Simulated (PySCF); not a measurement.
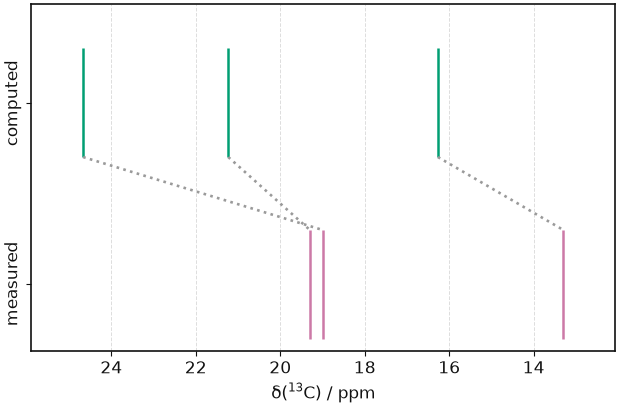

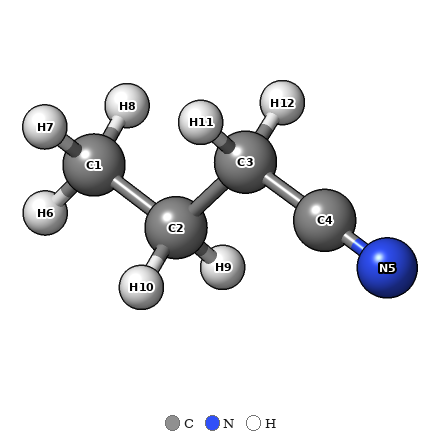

¹³C shifts of C₄H₇N (butanenitrile), SMILES CCCC#N against TMS: GIAO ωB97X-D/pcSseg-2 (PySCF) for one gas-phase conformer (PBE0-D3(BJ)/def2-SVP, like atoms averaged) above, published measurements (solution) below; dotted lines join the same nuclei. Only nuclei with a measured value are shown, one named for each set of like atoms.

**Is the order of the signals reproduced?**

Not fully: some dotted lines cross, though only for signals that are close in the measurement.

**How well does the calculation match?**

Mean error 3.5 ppm, mean absolute error 3.5 ppm; the largest is 5.7 ppm, for C2.

The wB97X-D/pcSseg-2 NMR shielding run behind this (12 atoms in its input) needed 27 s on one thread (processor not recorded).
